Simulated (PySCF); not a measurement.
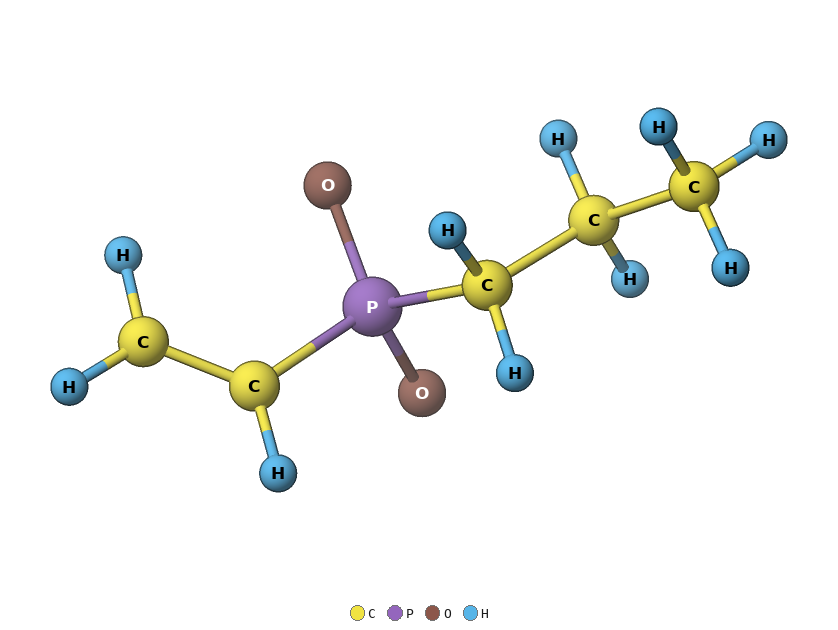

State: charge −1, singlet. The computed structure is the end point of a GFN2-xTB optimisation. No frequency run is at hand to confirm it as a minimum. Method: CAM-B3LYP/def2-SVPD, gas phase (PySCF 2.14.0).

> What is the HOMO energy (Kohn–Sham orbital)?

−3.72 eV.

> What is the mean static polarisability?

98.8 bohr³.

The geometry is semi-empirical. Around P such bond lengths and angles can be off by a tenth of an ångström or more and by several degrees, and values that hang on the shape move with them.

Time and hardware: the TDDFT CAM-B3LYP/def2-SVPD run behind this (18 atoms in its input) needed 3.2 min (wall time) on one thread (processor not recorded).
